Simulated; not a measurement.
## Molecular dynamics, with input and output: AlBH$_{3}$F (part 2 of 3)

Continued. System: AlBH$_{3}$F. Method: RKS B3LYP/6-31G. It belongs to a series of runs on one base structure; here: dynamics from the start.

Geometry of the input (Å):
```
B  -0.8258  0.4304  -0.6822
Al 0.7053  -0.3088  0.6005
F  1.1601  -1.9666  0.4843
H  -1.9831  0.3866  -0.3784
H  -0.5782  0.9430  -1.7355
H  1.5217  0.5153  1.7112
```

What the program printed, continued
```
md step    90: t =    90.00 fs  T =   858.0 K  F+E_penalty+E_count = -10038.15181937 eV  E_kin = 0.443635 eV  conserved = -10037.91438885 eV  (22 SCF iters)
md step    91: t =    91.00 fs  T =   771.6 K  F+E_penalty+E_count = -10038.10726322 eV  E_kin = 0.398933 eV  conserved = -10037.91263988 eV  (23 SCF iters)
md step    92: t =    92.00 fs  T =   719.0 K  F+E_penalty+E_count = -10038.08102135 eV  E_kin = 0.371755 eV  conserved = -10037.91227730 eV  (23 SCF iters)
md step    93: t =    93.00 fs  T =   713.3 K  F+E_penalty+E_count = -10038.07965200 eV  E_kin = 0.368781 eV  conserved = -10037.91314754 eV  (23 SCF iters)
md step    94: t =    94.00 fs  T =   734.0 K  F+E_penalty+E_count = -10038.09153716 eV  E_kin = 0.379492 eV  conserved = -10037.91411020 eV  (23 SCF iters)
md step    95: t =    95.00 fs  T =   755.3 K  F+E_penalty+E_count = -10038.10261958 eV  E_kin = 0.390528 eV  conserved = -10037.91445162 eV  (23 SCF iters)
md step    96: t =    96.00 fs  T =   766.9 K  F+E_penalty+E_count = -10038.10748894 eV  E_kin = 0.396514 eV  conserved = -10037.91412431 eV  (24 SCF iters)
md step    97: t =    97.00 fs  T =   776.4 K  F+E_penalty+E_count = -10038.11052976 eV  E_kin = 0.401428 eV  conserved = -10037.91352868 eV  (23 SCF iters)
md step    98: t =    98.00 fs  T =   798.2 K  F+E_penalty+E_count = -10038.11984023 eV  E_kin = 0.412724 eV  conserved = -10037.91332117 eV  (23 SCF iters)
md step    99: t =    99.00 fs  T =   836.1 K  F+E_penalty+E_count = -10038.13769511 eV  E_kin = 0.432291 eV  conserved = -10037.91391421 eV  (22 SCF iters)
md step   100: t =   100.00 fs  T =   873.7 K  F+E_penalty+E_count = -10038.15527601 eV  E_kin = 0.451727 eV  conserved = -10037.91488417 eV  (24 SCF iters)
md step   101: t =   101.00 fs  T =   887.9 K  F+E_penalty+E_count = -10038.15960801 eV  E_kin = 0.459089 eV  conserved = -10037.91513204 eV  (24 SCF iters)
md step   102: t =   102.00 fs  T =   877.3 K  F+E_penalty+E_count = -10038.14943348 eV  E_kin = 0.453604 eV  conserved = -10037.91408129 eV  (24 SCF iters)
md step   103: t =   103.00 fs  T =   873.2 K  F+E_penalty+E_count = -10038.14211694 eV  E_kin = 0.451485 eV  conserved = -10037.91288431 eV  (23 SCF iters)
md step   104: t =   104.00 fs  T =   907.9 K  F+E_penalty+E_count = -10038.15595541 eV  E_kin = 0.469410 eV  conserved = -10037.91329875 eV  (22 SCF iters)
md step   105: t =   105.00 fs  T =   971.7 K  F+E_penalty+E_count = -10038.18547212 eV  E_kin = 0.502396 eV  conserved = -10037.91498394 eV  (23 SCF iters)
md step   106: t =   106.00 fs  T =  1019.9 K  F+E_penalty+E_count = -10038.20570330 eV  E_kin = 0.527309 eV  conserved = -10037.91607783 eV  (23 SCF iters)
md step   107: t =   107.00 fs  T =  1018.6 K  F+E_penalty+E_count = -10038.19855869 eV  E_kin = 0.526644 eV  conserved = -10037.91575368 eV  (23 SCF iters)
md step   108: t =   108.00 fs  T =   971.4 K  F+E_penalty+E_count = -10038.16656973 eV  E_kin = 0.502230 eV  conserved = -10037.91446703 eV  (23 SCF iters)
md step   109: t =   109.00 fs  T =   910.7 K  F+E_penalty+E_count = -10038.12740962 eV  E_kin = 0.470871 eV  conserved = -10037.91302583 eV  (22 SCF iters)
md step   110: t =   110.00 fs  T =   874.9 K  F+E_penalty+E_count = -10038.10146423 eV  E_kin = 0.452349 eV  conserved = -10037.91221752 eV  (22 SCF iters)
md step   111: t =   111.00 fs  T =   884.6 K  F+E_penalty+E_count = -10038.09957932 eV  E_kin = 0.457375 eV  conserved = -10037.91254872 eV  (22 SCF iters)
md step   112: t =   112.00 fs  T =   929.6 K  F+E_penalty+E_count = -10038.11577958 eV  E_kin = 0.480655 eV  conserved = -10037.91375369 eV  (22 SCF iters)
md step   113: t =   113.00 fs  T =   977.3 K  F+E_penalty+E_count = -10038.13176392 eV  E_kin = 0.505285 eV  conserved = -10037.91467068 eV  (23 SCF iters)
md step   114: t =   114.00 fs  T =  1003.7 K  F+E_penalty+E_count = -10038.13410969 eV  E_kin = 0.518970 eV  conserved = -10037.91415004 eV  (24 SCF iters)
md step   115: t =   115.00 fs  T =  1022.4 K  F+E_penalty+E_count = -10038.13022530 eV  E_kin = 0.528603 eV  conserved = -10037.91265170 eV  (23 SCF iters)
md step   116: t =   116.00 fs  T =  1069.9 K  F+E_penalty+E_count = -10038.14091889 eV  E_kin = 0.553176 eV  conserved = -10037.91224034 eV  (22 SCF iters)
md step   117: t =   117.00 fs  T =  1157.4 K  F+E_penalty+E_count = -10038.17207283 eV  E_kin = 0.598433 eV  conserved = -10037.91360158 eV  (22 SCF iters)
md step   118: t =   118.00 fs  T =  1253.4 K  F+E_penalty+E_count = -10038.20525276 eV  E_kin = 0.648067 eV  conserved = -10037.91498392 eV  (23 SCF iters)
md step   119: t =   119.00 fs  T =  1322.2 K  F+E_penalty+E_count = -10038.22084155 eV  E_kin = 0.683612 eV  conserved = -10037.91508070 eV  (22 SCF iters)
md step   120: t =   120.00 fs  T =  1358.6 K  F+E_penalty+E_count = -10038.21709601 eV  E_kin = 0.702473 eV  conserved = -10037.91425198 eV  (23 SCF iters)
md step   121: t =   121.00 fs  T =  1384.6 K  F+E_penalty+E_count = -10038.20642785 eV  E_kin = 0.715892 eV  conserved = -10037.91331758 eV  (23 SCF iters)
md step   122: t =   122.00 fs  T =  1427.2 K  F+E_penalty+E_count = -10038.20335671 eV  E_kin = 0.737914 eV  conserved = -10037.91279507 eV  (24 SCF iters)
md step   123: t =   123.00 fs  T =  1501.7 K  F+E_penalty+E_count = -10038.21574252 eV  E_kin = 0.776443 eV  conserved = -10037.91297817 eV  (23 SCF iters)
md step   124: t =   124.00 fs  T =  1600.7 K  F+E_penalty+E_count = -10038.23955252 eV  E_kin = 0.827642 eV  conserved = -10037.91394352 eV  (24 SCF iters)
md step   125: t =   125.00 fs  T =  1691.2 K  F+E_penalty+E_count = -10038.25752513 eV  E_kin = 0.874418 eV  conserved = -10037.91524975 eV  (24 SCF iters)
md step   126: t =   126.00 fs  T =  1727.5 K  F+E_penalty+E_count = -10038.24605203 eV  E_kin = 0.893168 eV  conserved = -10037.91582871 eV  (23 SCF iters)
md step   127: t =   127.00 fs  T =  1682.4 K  F+E_penalty+E_count = -10038.19157982 eV  E_kin = 0.869871 eV  conserved = -10037.91460826 eV  (23 SCF iters)
md step   128: t =   128.00 fs  T =  1577.5 K  F+E_penalty+E_count = -10038.10672642 eV  E_kin = 0.815617 eV  conserved = -10037.91192348 eV  (23 SCF iters)
md step   129: t =   129.00 fs  T =  1474.2 K  F+E_penalty+E_count = -10038.02580539 eV  E_kin = 0.762210 eV  conserved = -10037.91010723 eV  (23 SCF iters)
md step   130: t =   130.00 fs  T =  1418.1 K  F+E_penalty+E_count = -10037.97331283 eV  E_kin = 0.733216 eV  conserved = -10037.91081309 eV  (23 SCF iters)
md step   131: t =   131.00 fs  T =  1397.9 K  F+E_penalty+E_count = -10037.94108945 eV  E_kin = 0.722792 eV  conserved = -10037.91255983 eV  (23 SCF iters)
md step   132: t =   132.00 fs  T =  1373.4 K  F+E_penalty+E_count = -10037.90585910 eV  E_kin = 0.710106 eV  conserved = -10037.91318399 eV  (23 SCF iters)
md step   133: t =   133.00 fs  T =  1327.0 K  F+E_penalty+E_count = -10037.85844997 eV  E_kin = 0.686089 eV  conserved = -10037.91238206 eV  (23 SCF iters)
md step   134: t =   134.00 fs  T =  1278.1 K  F+E_penalty+E_count = -10037.80997036 eV  E_kin = 0.660820 eV  conserved = -10037.91105872 eV  (23 SCF iters)
md step   135: t =   135.00 fs  T =  1263.1 K  F+E_penalty+E_count = -10037.77978771 eV  E_kin = 0.653095 eV  conserved = -10037.91012921 eV  (23 SCF iters)
md step   136: t =   136.00 fs  T =  1309.5 K  F+E_penalty+E_count = -10037.78174932 eV  E_kin = 0.677072 eV  conserved = -10037.91006943 eV  (23 SCF iters)
md step   137: t =   137.00 fs  T =  1420.0 K  F+E_penalty+E_count = -10037.81642922 eV  E_kin = 0.734202 eV  conserved = -10037.91085235 eV  (23 SCF iters)
md step   138: t =   138.00 fs  T =  1571.4 K  F+E_penalty+E_count = -10037.87100786 eV  E_kin = 0.812492 eV  conserved = -10037.91203601 eV  (22 SCF iters)
md step   139: t =   139.00 fs  T =  1726.6 K  F+E_penalty+E_count = -10037.92593989 eV  E_kin = 0.892721 eV  conserved = -10037.91283241 eV  (22 SCF iters)
md step   140: t =   140.00 fs  T =  1857.8 K  F+E_penalty+E_count = -10037.96727515 eV  E_kin = 0.960581 eV  conserved = -10037.91236814 eV  (23 SCF iters)
md step   141: t =   141.00 fs  T =  1970.5 K  F+E_penalty+E_count = -10037.99944088 eV  E_kin = 1.018845 eV  conserved = -10037.91084415 eV  (22 SCF iters)
md step   142: t =   142.00 fs  T =  2095.3 K  F+E_penalty+E_count = -10038.04157911 eV  E_kin = 1.083373 eV  conserved = -10037.91030492 eV  (22 SCF iters)
md step   143: t =   143.00 fs  T =  2238.9 K  F+E_penalty+E_count = -10038.09957550 eV  E_kin = 1.157578 eV  conserved = -10037.91196843 eV  (22 SCF iters)
md step   144: t =   144.00 fs  T =  2356.2 K  F+E_penalty+E_count = -10038.15002905 eV  E_kin = 1.218238 eV  conserved = -10037.91393754 eV  (22 SCF iters)
md step   145: t =   145.00 fs  T =  2393.8 K  F+E_penalty+E_count = -10038.16509883 eV  E_kin = 1.237703 eV  conserved = -10037.91420599 eV  (22 SCF iters)
md step   146: t =   146.00 fs  T =  2341.9 K  F+E_penalty+E_count = -10038.14087735 eV  E_kin = 1.210873 eV  conserved = -10037.91304477 eV  (22 SCF iters)
md step   147: t =   147.00 fs  T =  2233.4 K  F+E_penalty+E_count = -10038.09527905 eV  E_kin = 1.154743 eV  conserved = -10037.91175179 eV  (22 SCF iters)
md step   148: t =   148.00 fs  T =  2109.5 K  F+E_penalty+E_count = -10038.04938405 eV  E_kin = 1.090695 eV  conserved = -10037.91116818 eV  (22 SCF iters)
md step   149: t =   149.00 fs  T =  1993.3 K  F+E_penalty+E_count = -10038.01402013 eV  E_kin = 1.030637 eV  conserved = -10037.91141936 eV  (23 SCF iters)
these checks for a lower state are left out or cut short: starts, cluster_reference, orbital_swaps, neighbouring_geometries, increment
475 factors; integrals over basis functions are off by at most 2.4e-4 eV
mean field evaluation 864: about -10037.9871 eV, gradient 1.3e-5 eV
mean field -10037.98707679 eV, -368.8892210800 hartree, gradient 2.4e-5 eV, S^2 0.000000; 0 other end points of the search recorded, 0 dependent functions left out
the calculation of the forces begins
reference -10037.98732798 eV, -368.8892303110 hartree; 15, 15 occupied and 22, 22 virtual orbitals, 475 factors
475 factors; integrals over basis functions are off by at most 2.4e-4 eV
mean field -10037.98707679 eV, -368.8892210800 hartree, gradient 2.4e-5 eV, S^2 0.000000; 1 other end points of the search recorded, 0 dependent functions left out
the calculation of the forces begins
reference -10037.98732798 eV, -368.8892303110 hartree; 15, 15 occupied and 22, 22 virtual orbitals, 475 factors
md step   150: t =   150.00 fs  T =  1883.3 K  F+E_penalty+E_count = -10037.98707679 eV  E_kin = 0.973767 eV  conserved = -10037.91223034 eV  (22 SCF iters)
```

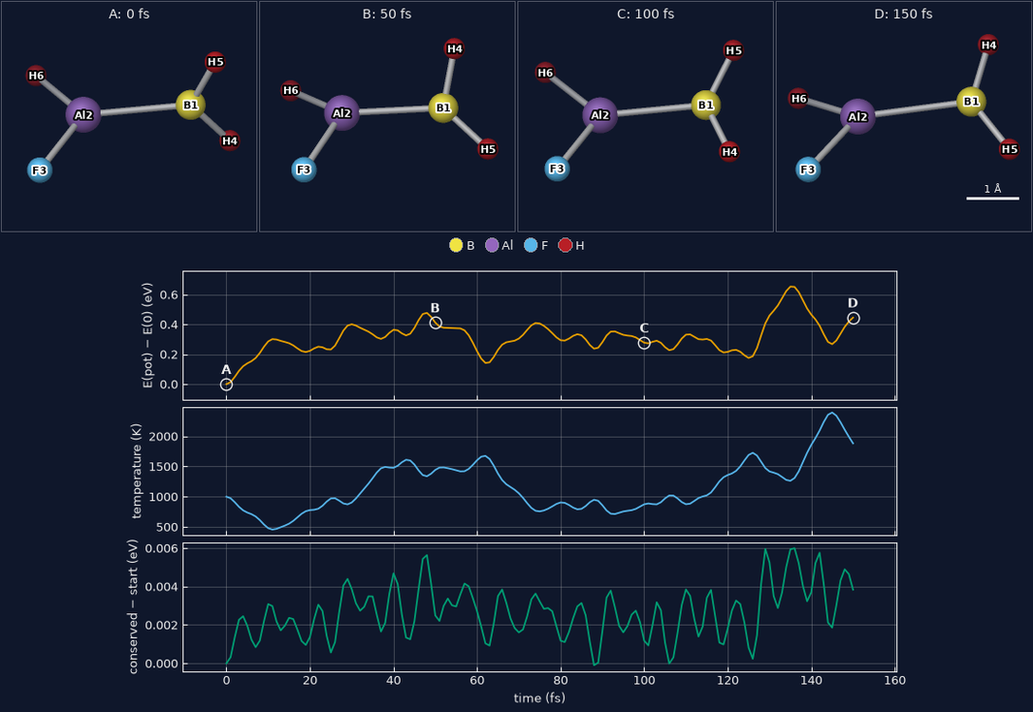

Fig. 1: Frames of the molecular dynamics (ball-and-stick, seen at a tilt) above the curves, on which the letters mark them. The trajectory kept here has 151 frames over 150 fs. The temperature starts at 1000 K, ranges from 456 to 2394 K and averages 1227 K over the second half. The potential energy ends 0.446 eV above its first value. The conserved quantity stays within 0.0061 eV. After an unweighted best fit of the last frame on the first, the root-mean-square displacement is 1.01 Å.

```
Total energy: -10037.98732798 eV, -368.8892303110 hartree
Atom 0 at    -0.835731     0.590055    -0.799463 Å, force     0.283686    -0.534233     0.216587 eV/Å
Atom 1 at     0.441607    -0.486733     0.718251 Å, force     0.206916    -0.834112    -0.269716 eV/Å
Atom 2 at     1.578741    -1.766575     0.360483 Å, force    -0.266170     0.430222    -0.597709 eV/Å
Atom 3 at    -1.072609     1.741080    -0.442780 Å, force    -0.129476    -0.618413    -0.699480 eV/Å
Atom 4 at    -1.260315    -0.001130    -1.829734 Å, force     0.355931     0.938755     1.139238 eV/Å
Atom 5 at     0.566478    -0.613067     2.310198 Å, force    -0.450888     0.617781     0.211080 eV/Å
Dipole moment:    -0.432478     0.531080    -0.142894 e Å
```

Trajectory as extended XYZ (Å, eV, eV/Å), 31 of the 151 frames kept, from step=0 to step=150
```
6
Properties=species:S:1:pos:R:3:forces:R:3 step=0 time_fs=0.0 energy=-10038.43311 temperature=1000.0
B    -0.8258    0.4304   -0.6822    0.0045   0.0004   0.0033
Al    0.7053   -0.3088    0.6005    0.0005  -0.0021   0.0076
F     1.1601   -1.9666    0.4843    0.0069  -0.0024  -0.0004
H    -1.9831    0.3866   -0.3784    0.0002   0.0074  -0.0040
H    -0.5782    0.9430   -1.7355   -0.0070  -0.0016  -0.0017
H     1.5217    0.5154    1.7112   -0.0051  -0.0017  -0.0047
6
Properties=species:S:1:pos:R:3:forces:R:3 step=5 time_fs=5.0 energy=-10038.29363 temperature=737.9
B    -0.8554    0.4165   -0.7198   -0.4726   0.6772   1.0434
Al    0.7018   -0.3052    0.6255   -0.2903  -0.6400  -0.6414
F     1.1729   -1.9614    0.4734   -0.1831  -0.0554  -0.1005
H    -2.0206    0.6581   -0.3478    0.9324  -0.4238  -0.4159
H    -0.5320    0.8272   -1.7903   -0.0973  -0.1418  -0.2423
H     1.6801    0.3175    1.6775    0.1109   0.5838   0.3567
6
Properties=species:S:1:pos:R:3:forces:R:3 step=10 time_fs=10.0 energy=-10038.14687 temperature=478.9
B    -0.8891    0.4155   -0.7393    1.9463   0.5095  -0.0580
Al    0.6966   -0.3067    0.6459    0.3580  -0.3691  -0.2041
F     1.1837   -1.9569    0.4611   -0.2991  -0.1004  -0.1382
H    -1.9046    0.8528   -0.3915   -0.9807   0.0080   0.1865
H    -0.5141    0.6740   -1.8796   -0.3601  -0.4148   0.5098
H     1.8436    0.2406    1.7047   -0.6643   0.3668  -0.2960
6
Properties=species:S:1:pos:R:3:forces:R:3 step=15 time_fs=15.0 energy=-10038.15883 temperature=553.5
B    -0.8912    0.4280   -0.7538    0.2592   0.6563   1.2839
Al    0.6939   -0.3116    0.6646    0.3013  -0.1214  -0.3648
F     1.1910   -1.9536    0.4467   -0.3328  -0.1201  -0.1016
H    -1.9165    1.0200   -0.4251    0.5341  -0.5948  -0.2237
H    -0.5693    0.4263   -1.8923   -0.0974  -0.1381  -0.3684
H     1.8685    0.2553    1.6775   -0.6645   0.3182  -0.2254
6
Properties=species:S:1:pos:R:3:forces:R:3 step=20 time_fs=20.0 energy=-10038.21002 temperature=778.3
B    -0.8806    0.4530   -0.7479    0.8606  -0.8067  -0.2382
Al    0.6931   -0.3182    0.6807   -0.5505  -0.0427  -1.2053
F     1.1946   -1.9515    0.4299   -0.2701  -0.0771   0.0196
H    -1.8575    1.0857   -0.4962   -0.0160   0.0465   0.0443
H    -0.6680    0.1291   -1.9299   -0.2203   0.3828   0.8748
H     1.7491    0.3567    1.6071    0.1963   0.4972   0.5048
6
Properties=species:S:1:pos:R:3:forces:R:3 step=25 time_fs=25.0 energy=-10038.20115 temperature=970.9
B    -0.8507    0.4631   -0.7415    0.2475  -1.3759   0.2608
Al    0.6882   -0.3254    0.6884   -0.2489   0.7923  -0.8738
F     1.1950   -1.9501    0.4115   -0.1101   0.0308   0.2052
H    -1.7873    1.1693   -0.5685    0.0462   0.3560   0.1686
H    -0.8205   -0.1164   -1.8061    0.1109   0.4125   0.0867
H     1.6348    0.5751    1.6281   -0.0456  -0.2157   0.1525
6
Properties=species:S:1:pos:R:3:forces:R:3 step=30 time_fs=30.0 energy=-10038.03190 temperature=903.8
B    -0.8109    0.4460   -0.7282   -1.1103  -0.3176   0.6626
Al    0.6801   -0.3262    0.6889    0.2307   1.4727  -0.2370
F     1.1939   -1.9481    0.3932    0.0051   0.1892   0.3516
H    -1.6815    1.3301   -0.6120    1.0608  -0.5108  -0.0232
H    -0.9800   -0.3054   -1.6389    0.0784   0.1987  -0.4490
H     1.4984    0.7710    1.6935   -0.2647  -1.0322  -0.3049
6
Properties=species:S:1:pos:R:3:forces:R:3 step=35 time_fs=35.0 energy=-10038.09884 temperature=1306.8
B    -0.7870    0.4117   -0.7004   -0.3048  -1.8212  -0.5148
Al    0.6724   -0.3145    0.6864   -0.0705   0.4186  -0.5199
F     1.1927   -1.9431    0.3770    0.0609   0.4449   0.4495
H    -1.3468    1.4390   -0.6637   -0.1623   0.5779  -0.0760
H    -1.1343   -0.4437   -1.5326    0.1367   0.9131   0.3625
H     1.2915    0.7598    1.7123    0.3401  -0.5332   0.2987
```

Run time: the B3LYP/6-31G dynamics run behind this (6 atoms in its input) took 2.3 min on one thread of Intel Xeon at 2.6 GHz (Ice Lake), with a peak memory of 0.11 GiB. Command: `dft run input.yaml --threads 1 --pin off --max-ram 2048MiB --backend cpu --events-out ev --progress --plain --runs-dir out`. The host was shared, and the program was a development build.
